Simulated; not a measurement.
## I(V) of Ir(111) / 3.5 Å vacuum / Pt(111)

Do two unlike metals across vacuum rectify? Test case: Ir(111) / 3.5 Å vacuum / Pt(111).

Method: plane-wave DFT, LDA, PAW files; density and current solved under bias between two reservoirs (Landauer), atoms on ideal sites; PAW set soft_1.

### Step 1. The starting structure

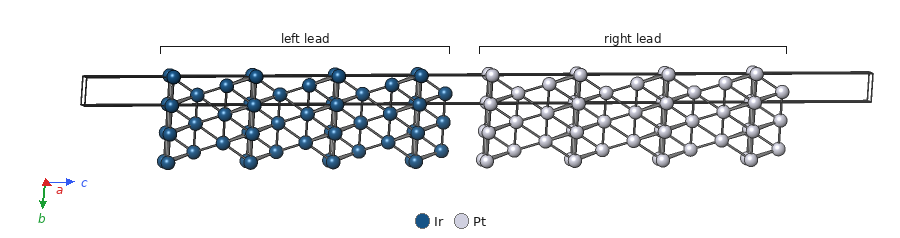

Start, viewed from the side, with the c axis across the page; iridium blue, platinum light grey. 1×3×1 cells are drawn. Some periodic images of atoms are drawn too.

The cell holds 22 atoms: 11 Ir and 11 Pt. Its edges and angles: a = 2.715 Å, b = 2.715 Å, c = 63.292 Å, α = 90.0°, β = 90.0°, γ = 120.0°. It derives from Ir and Pt. Regions: left lead, 11 atoms (11 Ir); right lead, 11 atoms (11 Pt). Vacuum lies along c.

### Step 2. Under bias

The density is solved on a 8×8 mesh with one point along the slab's normal, since vacuum closes the cell; the transmission takes a finer 24×24 mesh, because tunnelling weighs small parts of the zone. The current is taken at 300 K, and the energy step of 0.036 eV resolves that Fermi function; the density is filled with the wider smearing of 0.1 eV, which the coarser mesh needs. The outer part of each lead acts as a reservoir. Both signs of the bias are run because the two electrodes differ.

input.yaml

```yaml
crystal:
  lattice:
    - [2.7148657757, 0.0, 0.0]
    - [-1.3574328878, 2.3511427296, 0.0]
    - [0.0, 0.0, 63.2916317932]
  atoms:
    - { symbol: Ir, position: [0.0, 0.0, 0.1105991393] }
    - { symbol: Ir, position: [0.3333333333, 0.6666666667, 0.145622389] }
    - { symbol: Ir, position: [0.6666666667, 0.3333333333, 0.1806456387] }
    - { symbol: Ir, position: [0.0, 0.0, 0.2156688883] }
    - { symbol: Ir, position: [0.3333333333, 0.6666666667, 0.250692138] }
    - { symbol: Ir, position: [0.6666666667, 0.3333333333, 0.2857153877] }
    - { symbol: Ir, position: [0.0, 0.0, 0.3207386374] }
    - { symbol: Ir, position: [0.3333333333, 0.6666666667, 0.3557618871] }
    - { symbol: Ir, position: [0.6666666667, 0.3333333333, 0.3907851368] }
    - { symbol: Ir, position: [0.0, 0.0, 0.4258083865] }
    - { symbol: Ir, position: [0.3333333333, 0.6666666667, 0.4608316362] }
    - { symbol: Pt, position: [0.0, 0.0, 0.5161312058] }
    - { symbol: Pt, position: [0.3333333333, 0.6666666667, 0.5534581713] }
    - { symbol: Pt, position: [0.6666666667, 0.3333333333, 0.5907851368] }
    - { symbol: Pt, position: [0.0, 0.0, 0.6281121023] }
    - { symbol: Pt, position: [0.3333333333, 0.6666666667, 0.6654390678] }
    - { symbol: Pt, position: [0.6666666667, 0.3333333333, 0.7027660333] }
    - { symbol: Pt, position: [0.0, 0.0, 0.7400929988] }
    - { symbol: Pt, position: [0.3333333333, 0.6666666667, 0.7774199642] }
    - { symbol: Pt, position: [0.6666666667, 0.3333333333, 0.8147469297] }
    - { symbol: Pt, position: [0.0, 0.0, 0.8520738952] }
    - { symbol: Pt, position: [0.3333333333, 0.6666666667, 0.8894008607] }
kpoints:
  mp_grid: { grid: [8, 8, 1] }
hamiltonian:
  xc: lda
  pseudopotentials: { kind: paw, paw: { folder: soft_1 }, xc_functional: pbe }
scf:
  occupations: { method: fermi_dirac, width: 0.1 }
  max_iter: 80
output:
  current_voltage:
    leads: [[4, 5], [15, 16]]
    bias: [0.8, -0.8, 1.6, -1.6]
    kmesh: [24, 24]
    de: 0.036
    electrode_ends: [10, 11]
  write_potential: true
  write_density: true
  volumetric_format: npy
  elf: true
```

On the command line:

```sh
dft run input.yaml --threads 4 --pin off --max-ram 15360MiB --backend cpu --events-out ev --progress --plain --runs-dir out
```

Numbers of over 12 decimals in the logs are rounded to 6 here.

Log:

```text
Engine: dft, aarch64-unknown-linux-gnu
Pseudopotentials: kind: paw
Pseudopotential: Ir, paw, valence charge 17, recommended cutoff 420 eV (normal), soft_1/Ir.paw
Pseudopotential: Pt, paw, valence charge 18, recommended cutoff 420 eV (normal), soft_1/Pt.paw
Functional definition: SPW92
  exchange = slater_x
  correlation = pw_c
Crystal: 22 atoms, lattice volume = 403.993 Å³
Basis set: ecut = 420 eV, 7993 PW (Γ)
Bands: 231, of which v1, the nominal top of the filled ones, is band 193 counted from 1 (192 counted from 0)
Symmetry: 6 space group operations
Space group: P3m1 (ITA 156), of the structure as read, at distance tolerance 7.4e-5 Å
k-points: 10 of 64 (time reversal used)
Non-local potential: Ir, projectors of the file, l = 0: 3, l = 1: 2, l = 2: 2, l = 3: 1
Non-local potential: Pt, projectors of the file, l = 0: 3, l = 1: 2, l = 2: 2, l = 3: 1
PAW form: soft (Blöchl's): semilocal exchange-correlation on the pseudo side does not see the compensation charge
PAW frozen core: Ir, regenerated for the run's functional, and the local potential with it (the file was generated under x = pbe(κ = 0.804, μ = 0.219515), c = pbe(β = 0.066725))
PAW frozen core: Pt, regenerated for the run's functional, and the local potential with it (the file was generated under x = pbe(κ = 0.804, μ = 0.219515), c = pbe(β = 0.066725))
PAW one-centre angular grid: Ir, 590 points (default); XC on 64 Gauss nodes
PAW one-centre angular grid: Pt, 590 points (default); XC on 64 Gauss nodes
Initial density: superposition of atomic densities (neutral atoms: chi_scale 0, normalization atom)
Initial wavefunctions: pseudopotential atomic-orbital guess
Functional: x = slater, c = lda
SCF iter   1: F=—  HF=-263036.262810 eV  |F-HF|=—  |Δ(HF+E_count)|=         —  Δρ=1.65e-1  dr2=2.18e4  ethr=3.10e-3  ⟨swp⟩=6.9  Hψ=8800  notcnv=0  defer=43
preconditioner: auto → LDOS  [metal: Δε(μ)=0.012 eV  Ē_g=7.566 eV  σ=0.100 eV  W_gap=0.03  n_scr=108 (ndim 8)  ℏωp=26.7 eV  f_vac=0.173  D(μ)=24.75/eV (n_scr^D=312)  β→1.0]
SCF iter   2: F=—  HF=-263026.512185 eV  |F-HF|=—  |Δ(HF+E_count)|=    9.75e0  Δρ=1.11e-1  dr2=3.61e3  ethr=3.10e-3  ⟨swp⟩=3.0  Hψ=5715  notcnv=0  defer=120
SCF iter   3: F=—  HF=-263016.112569 eV  |F-HF|=—  |Δ(HF+E_count)|=    1.04e1  Δρ=2.63e-2  dr2=8.12e2  ethr=3.10e-3  ⟨swp⟩=2.3  Hψ=4722  notcnv=0  defer=126
SCF iter   4: F=—  HF=-263015.422229 eV  |F-HF|=—  |Δ(HF+E_count)|=   6.90e-1  Δρ=7.67e-3  dr2=1.11e1  ethr=3.10e-3  ⟨swp⟩=1.9  Hψ=2993  notcnv=0  defer=122
SCF iter   5: F=—  HF=-263015.390224 eV  |F-HF|=—  |Δ(HF+E_count)|=   3.20e-2  Δρ=3.14e-3  dr2=9.54e-1  ethr=2.87e-3  ⟨swp⟩=2.1  Hψ=2972  notcnv=0  defer=114
SCF iter   6: F=—  HF=-263015.352952 eV  |F-HF|=—  |Δ(HF+E_count)|=   3.73e-2  Δρ=1.28e-3  dr2=3.13e-1  ethr=2.48e-4  ⟨swp⟩=1.9  Hψ=3150  notcnv=0  defer=114
SCF iter   7: F=—  HF=-263015.352246 eV  |F-HF|=—  |Δ(HF+E_count)|=   7.06e-4  Δρ=6.02e-4  dr2=2.13e-2  ethr=8.14e-5  ⟨swp⟩=1.4  Hψ=2351  notcnv=0  defer=114
SCF iter   8: F=—  HF=-263015.352013 eV  |F-HF|=—  |Δ(HF+E_count)|=   2.33e-4  Δρ=2.29e-4  dr2=1.02e-3  ethr=5.54e-6  ⟨swp⟩=1.5  Hψ=2692  notcnv=0  defer=114
SCF iter   9: F=—  HF=-263015.352019 eV  |F-HF|=—  |Δ(HF+E_count)|=   6.69e-6  Δρ=8.98e-5  dr2=7.09e-4  ethr=2.65e-7  ⟨swp⟩=1.8  Hψ=2893  notcnv=0  defer=114
SCF iter  10: F=—  HF=-263015.351975 eV  |F-HF|=—  |Δ(HF+E_count)|=   4.43e-5  Δρ=2.44e-5  dr2=6.02e-5  ethr=1.84e-7  ⟨swp⟩=1.1  Hψ=2295  notcnv=0  defer=114
SCF iter  11: F=—  HF=-263015.353022 eV  |F-HF|=—  |Δ(HF+E_count)|=   1.05e-3  Δρ=1.07e-5  dr2=3.35e-6  ethr=1.56e-8  ⟨swp⟩=1.8  Hψ=2877  notcnv=0  defer=114
SCF iter  12: F=—  HF=-263015.353022 eV  |F-HF|=—  |Δ(HF+E_count)|=   3.87e-8  Δρ=3.06e-6  dr2=3.30e-7  ethr=8.71e-10  ⟨swp⟩=2.1  Hψ=3734  notcnv=0  defer=114
SCF iter  13: F=-263015.353022 eV  HF=-263015.353022 eV  |F-HF|=4.95e-8  |Δ(HF+E_count)|=   1.16e-9  Δρ=1.61e-6  dr2=5.32e-8  ethr=2.60e-11  ⟨swp⟩=12.5  Hψ=7824  notcnv=0
SCF 1 converged in 13 iterations: F = -263015.353022 eV  dr2 = 5.32e-8
  greatest PAW one-centre occupation: 1.000 electrons in one spin orbital (limit 2), on the Ir atom at site 2 (counted from 0), in its partial waves of l = 0
bias +0 V, iteration  1: dr2 1.35e-1 eV, mean Fermi level 18.0000 eV
bias +0 V, iteration  2: dr2 3.20e-3 eV, mean Fermi level 18.0008 eV
bias +0 V, iteration  3: dr2 1.41e-3 eV, mean Fermi level 18.0019 eV
bias +0 V, iteration  4: dr2 2.24e-4 eV, mean Fermi level 18.0019 eV
bias +0 V, iteration  5: dr2 5.65e-5 eV, mean Fermi level 18.0019 eV
bias +0 V, iteration  6: dr2 1.02e-5 eV, mean Fermi level 18.0019 eV
bias +0 V, iteration  7: dr2 5.65e-7 eV, mean Fermi level 18.0020 eV
bias +0 V, iteration  8: dr2 1.39e-7 eV, mean Fermi level 18.0020 eV
bias +0 V, iteration  9: dr2 3.17e-8 eV, mean Fermi level 18.0020 eV
bias +0.8 V, iteration  1: dr2 3.55e3 eV, mean Fermi level 18.0693 eV
bias +0.8 V, iteration  2: dr2 6.12e2 eV, mean Fermi level 18.0520 eV
bias +0.8 V, iteration  3: dr2 2.84e1 eV, mean Fermi level 18.0100 eV
bias +0.8 V, iteration  4: dr2 7.49e-2 eV, mean Fermi level 18.0139 eV
bias +0.8 V, iteration  5: dr2 6.01e-3 eV, mean Fermi level 18.0157 eV
bias +0.8 V, iteration  6: dr2 6.69e-4 eV, mean Fermi level 18.0161 eV
bias +0.8 V, iteration  7: dr2 1.55e-4 eV, mean Fermi level 18.0158 eV
bias +0.8 V, iteration  8: dr2 4.41e-6 eV, mean Fermi level 18.0157 eV
bias +0.8 V, iteration  9: dr2 1.25e-6 eV, mean Fermi level 18.0157 eV
bias +0.8 V, iteration 10: dr2 2.33e-7 eV, mean Fermi level 18.0157 eV
bias +0.8 V, iteration 11: dr2 5.20e-9 eV, mean Fermi level 18.0157 eV
bias -0.8 V, iteration  1: dr2 1.74e1 eV, mean Fermi level 17.9962 eV
bias -0.8 V, iteration  2: dr2 2.11e0 eV, mean Fermi level 17.9942 eV
bias -0.8 V, iteration  3: dr2 2.75e-2 eV, mean Fermi level 17.9953 eV
bias -0.8 V, iteration  4: dr2 2.04e-3 eV, mean Fermi level 17.9954 eV
bias -0.8 V, iteration  5: dr2 1.55e-3 eV, mean Fermi level 17.9938 eV
bias -0.8 V, iteration  6: dr2 2.78e-4 eV, mean Fermi level 17.9940 eV
bias -0.8 V, iteration  7: dr2 5.67e-5 eV, mean Fermi level 17.9942 eV
bias -0.8 V, iteration  8: dr2 2.99e-6 eV, mean Fermi level 17.9942 eV
bias -0.8 V, iteration  9: dr2 4.18e-7 eV, mean Fermi level 17.9942 eV
bias -0.8 V, iteration 10: dr2 6.62e-7 eV, mean Fermi level 17.9942 eV
bias -0.8 V, iteration 11: dr2 9.75e-8 eV, mean Fermi level 17.9942 eV
bias +1.6 V, iteration  1: dr2 9.70e1 eV, mean Fermi level 18.0448 eV
bias +1.6 V, iteration  2: dr2 1.00e2 eV, mean Fermi level 18.0299 eV
bias +1.6 V, iteration  3: dr2 9.31e0 eV, mean Fermi level 18.0362 eV
bias +1.6 V, iteration  4: dr2 1.05e-1 eV, mean Fermi level 18.0371 eV
bias +1.6 V, iteration  5: dr2 8.75e-3 eV, mean Fermi level 18.0374 eV
bias +1.6 V, iteration  6: dr2 6.05e-3 eV, mean Fermi level 18.0365 eV
bias +1.6 V, iteration  7: dr2 2.10e-2 eV, mean Fermi level 18.0347 eV
bias +1.6 V, iteration  8: dr2 2.23e-3 eV, mean Fermi level 18.0356 eV
bias +1.6 V, iteration  9: dr2 3.99e-4 eV, mean Fermi level 18.0359 eV
[...]
bias -1.6 V, iteration  5: dr2 6.34e-2 eV, mean Fermi level 17.9983 eV
bias -1.6 V, iteration  6: dr2 6.14e-2 eV, mean Fermi level 17.9919 eV
bias -1.6 V, iteration  7: dr2 5.30e-3 eV, mean Fermi level 17.9941 eV
bias -1.6 V, iteration  8: dr2 5.25e-4 eV, mean Fermi level 17.9952 eV
bias -1.6 V, iteration  9: dr2 2.12e-4 eV, mean Fermi level 17.9948 eV
bias -1.6 V, iteration 10: dr2 3.80e-4 eV, mean Fermi level 17.9939 eV
bias -1.6 V, iteration 11: dr2 9.09e-6 eV, mean Fermi level 17.9945 eV
bias -1.6 V, iteration 12: dr2 1.95e-5 eV, mean Fermi level 17.9947 eV
bias -1.6 V, iteration 13: dr2 5.92e-7 eV, mean Fermi level 17.9947 eV
bias -1.6 V, iteration 14: dr2 4.33e-7 eV, mean Fermi level 17.9946 eV
bias -1.6 V, iteration 15: dr2 2.35e-7 eV, mean Fermi level 17.9946 eV
bias -1.6 V, iteration 16: dr2 3.01e-8 eV, mean Fermi level 17.9946 eV
transmission: 224 of 2196 steps passed
transmission: 440 of 2196 steps passed
[...]
transmission: 2196 of 2196 steps passed
WARN: The output density's exchange-correlation potential varies sharply where the density is thin. Do not read a vacuum level from v_tot or v_xc, or from such a field of the output density. On a cell that repeats whose density bears no net charge and no dipole along the vacuum's axis use v_es (v_loc + v_h of the components); under efield.dipole_correction with no amplitude use v_es + v_field, which holds any externa [...]
SCF converged after 13 iterations
Free energy (F): -263015.353022 eV
Harris-Foulkes:  -263015.353022 eV  (|F-HF|=4.95e-8)
Internal energy: -263014.237811 eV  (E = F + TS)
E sigma→0 (E₀):  -263014.795417 eV
Entropy (-TS):   -1.115211 eV (-50.691 meV/atom)
Fermi energy:    17.998271 eV
--- Per-component energies (eV) ---
  E_band       = -4817.104815
  E_kinetic    = 12508.381307
  E_local      = -721356.641737  (includes V_loc(G=0)·N_el)
  E_nonlocal   = 4487.425701
  E_hartree    = 356029.857511
  E_xc         = -5059.191814
  E_vxc        = -5802.186009  (∫ρ·V_xc dr)
  E_paw        = -200210.165899  (= ΣΔE_a)
  E_vpaw       = -6713.873214  (= ΣTr[D̂ρ^β])
  E_aug_tail   = 0.015790  (compensation charges beyond the density's cutoff)
  E_ewald      = 290576.449824
  E_core_change = 9.631504  (= ΣΔE_core)
  E_smearing   = -1.115211  (= −TS)
  E_closure    = -0.000000  (closes the sum)
  Σ components = -263015.353022   (vs F -263015.353022, Δ=0.00e0)
--- Band table (eV; the first three rows and the last of 10) ---
  k-point 0: bands = [... 189 lower, 16.7805, 16.8084, 16.8084, 16.9473, 16.9473, 17.0210, 17.0210, 17.0300, ... 34 higher]
  k-point 1: bands = [... 189 lower, 16.6425, 16.6611, 16.7918, 16.8766, 16.9177, 16.9780, 17.0112, 17.1194, ... 34 higher]
  k-point 2: bands = [... 189 lower, 16.8369, 16.8838, 17.0273, 17.0314, 17.0431, 17.2187, 17.2458, 17.3864, ... 34 higher]
  k-point 9: bands = [... 189 lower, 18.0956, 18.1169, 18.3281, 18.4089, 18.5069, 18.6639, 18.6781, 18.8303, ... 34 higher]
--- Current–voltage curve ---
  leads      : [4, 5] from 7.00 to 29.17 and [15, 16] from 32.67 to 56.29 Å, reservoirs outside 21.11 and 41.26
  electrodes : end at 29.17 and 32.67 Å
  density    : 252 bands, filled at a thermal energy of 1.000e-1 eV; current at 300 K
  bias (V)   current (A)   every other point   every other energy   edges, levels   drop (V)   electrons moved   misfit (meV)   iterations
        +0      0.0000e0            0.0000e0             0.0000e0        0.0000e0     +0.000            0.00e0           31.8   9
      +0.8     2.4524e-5           2.4654e-5            2.4528e-5       5.6485e-8     +0.695           1.27e-2           41.4   11
      -0.8    -3.8482e-5          -3.7458e-5           -3.8492e-5       7.7298e-8     -0.609          -9.09e-3           34.3   11
      +1.6     4.7559e-5           4.5952e-5            4.7549e-5       4.9549e-9     +1.395           2.41e-2           54.5   16
      -1.6    -6.4579e-5          -6.4215e-5           -6.4550e-5       2.9915e-7     -1.297          -1.96e-2           38.1   16
  At 0 V the conductance is 4.0084e-5 S, 6.2798e14 S/m².
```

Wall time 19 min (4 threads of Arm Neoverse V1, shared host); peak memory 2.8 GiB.

The column dr2 measures how far the density is from self-consistency, as an energy; F and HF (Harris–Foulkes) agree once it is small.

This step gave:

- free energy: -263015.3530 eV
- energy at zero smearing: -263014.7954 eV
- Fermi energy: 18.00 eV
- conductance at 0 V: 6.28e14 S/m²
- conductance at 0 V per cell: 0.5173 G₀
- current at 0.8 V: 2.45e-5 A
- voltage drop at 0.8 V: 0.6955 V
- current at -0.8 V: -3.85e-5 A
- voltage drop at -0.8 V: -0.6090 V
- current at 1.6 V: 4.76e-5 A
- voltage drop at 1.6 V: 1.395 V
- current at -1.6 V: -6.46e-5 A
- voltage drop at -1.6 V: -1.297 V
- cell area: 6.383 Å²
- I/V at the lowest positive bias, per cell: 0.3957 G₀

Cell area 6.383 Å². Current through one cell, I against bias:

```csv
bias (V),"current through one cell, I (μA)"
-1.60,-64.6
-0.80,-38.5
0.00,0
0.80,24.5
1.60,47.6
```

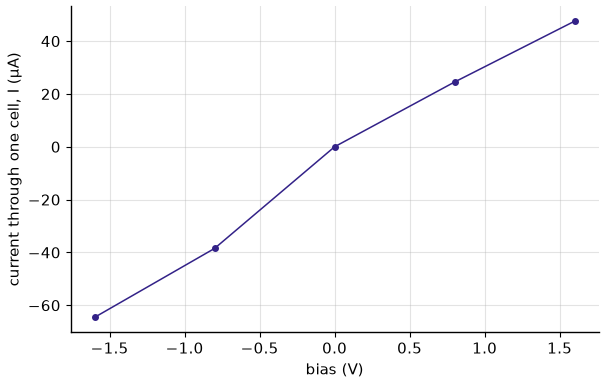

Current through one cell, I, plotted against bias.

Curves for up to five of the biases; the window between the two Fermi levels is ±V/2. The transmission per spin, zone mean by energy, zero at the mean Fermi level; read off at these points:

```csv
energy (eV),0 V,0.8 V,-0.8 V,1.6 V,-1.6 V
-1.00,-,-,-,0.419,0.524
-0.75,-,-,-,0.454,0.483
-0.50,-,0.487,0.687,0.410,0.637
-0.25,0.608,0.456,0.724,0.356,0.631
0.00,0.521,0.424,0.646,0.359,0.594
0.25,0.396,0.321,0.557,0.394,0.479
0.50,-,0.368,0.384,0.365,0.389
0.75,-,-,-,0.398,0.335
1.00,-,-,-,0.402,0.330
```

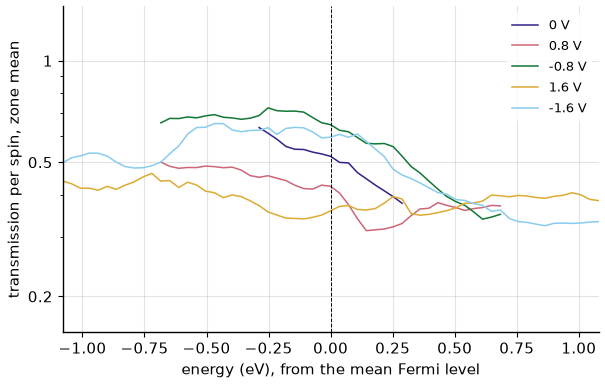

Transmission per spin, zone mean, plotted against energy.

Table of open channels of the leads at 0 V, zone mean by energy, zero at the Fermi level:

```csv
energy (eV),channels left,channels right
-0.288,1.45,1.79
-0.252,1.45,1.82
-0.216,1.49,1.76
-0.180,1.58,1.72
-0.144,1.56,1.64
-0.108,1.57,1.63
-0.072,1.61,1.63
-0.036,1.62,1.59
0.000,1.64,1.5
0.036,1.65,1.35
0.072,1.65,1.23
0.108,1.66,1.17
0.144,1.70,1.12
0.180,1.68,1.09
0.216,1.76,1.06
0.252,1.72,0.969
0.288,1.69,0.865
```

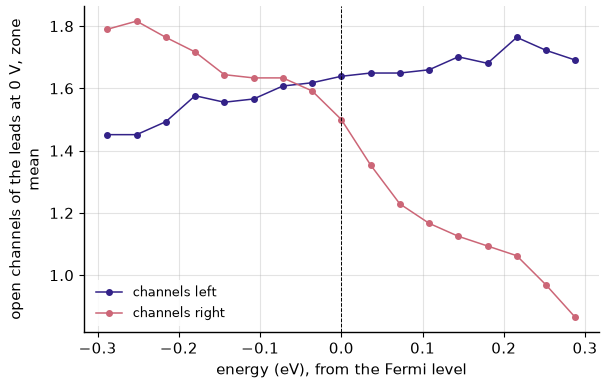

Open channels of the leads at 0 V, zone mean against energy.

The Hartree potential energy less that at 0 V, planar mean (0.8 V) oscillates, so the rows of the table below give means over windows of 10 Å about each position, cut where the curve ends. Its maxima inside the range that stand out by 2 % of the span (Å: eV): 6.3: 0.415, 15.9: 0.402, 18.2: 0.394, 20.3: 0.375, 22.6: 0.375, 24.7: 0.369, 26.9: 0.356, 33.6: -0.296, 36.3: -0.325, 38.5: -0.321, 40.8: -0.325, 43.3: -0.331, 45.7: -0.341, 47.9: -0.355. Its minima: 15.0: 0.382, 17.0: 0.366, 19.2: 0.350, 21.6: 0.340, 23.9: 0.333, 25.7: 0.320, 32.7: -0.325, 35.1: -0.359, 37.4: -0.354, 39.6: -0.365, 42.0: -0.365, 44.5: -0.376, 46.8: -0.382, 57.0: -0.387.

Hartree potential energy less that at 0 V, planar mean against z; means over each step:

```csv
z (Å),0.8 V (eV),-0.8 V (eV),1.6 V (eV),-1.6 V (eV)
0,0.200,-0.202,0.413,-0.384
10,0.407,-0.397,0.822,-0.788
20,0.364,-0.330,0.728,-0.688
30,0.0570,-0.0539,0.0847,-0.158
40,-0.343,0.298,-0.691,0.635
50,-0.373,0.371,-0.739,0.757
60,-0.260,0.261,-0.505,0.534
```

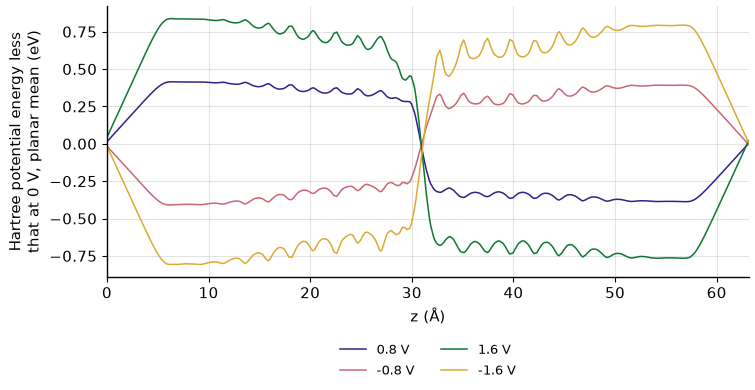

Hartree potential energy less that at 0 V, planar mean, plotted against z.

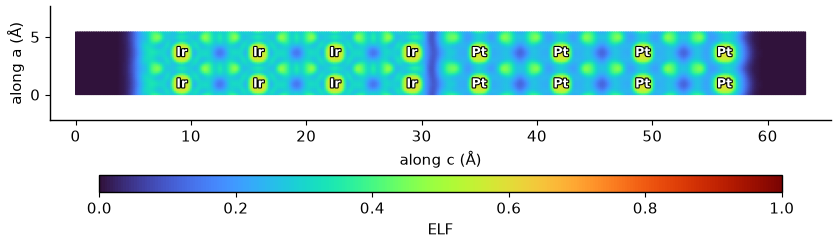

ELF in the ca plane at fractional y = 0.667, with atoms of Ir and Pt within 0.2 Å of it. It is the smooth field of the valence electrons, not physical close to the nuclei.

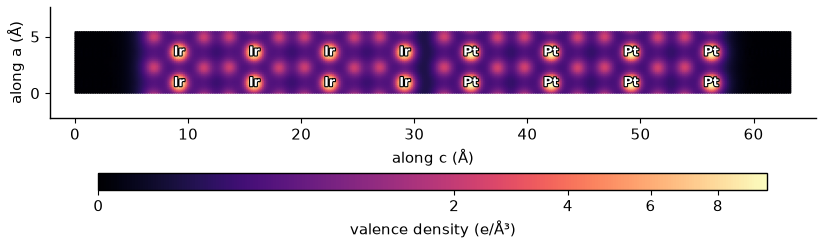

Valence density in the ca plane at fractional y = 0.667, with atoms of Ir and Pt within 0.2 Å of it. It is the smooth field of the valence electrons, not physical close to the nuclei. The colour scale is stretched toward low values.

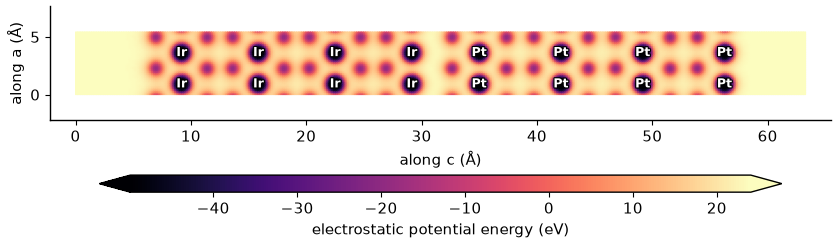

Electrostatic potential energy in the ca plane at fractional y = 0.667, with atoms of Ir and Pt within 0.2 Å of it. With pseudopotentials it is smooth inside the atoms' cores, unlike the true potential.

The biased cycles converged, and the potential of a lead differs from one period to the next by at most 55 meV, more than the few hundredths of an eV wanted.

By hand: at 1.6 V the transmission averages 0.385 per spin between −V/2 and V/2, so I ≈ G0 T V = 7.748×10⁻⁵ S × 0.385 × 1.6 V = 4.8e-5 A, against 4.8e-5 A from the program's sum.

(Part 1 of 2 ends here.)

[Logs are printed without paths, hosts, clocks, repeated set-up lines and the standing remarks that a program may print on its own settings, such as how far it seeks lower states.]

[Hosts, paths, dates, database ids (printed as entryN), source tags and the programs' standing remarks are cut or masked in the printed files.]
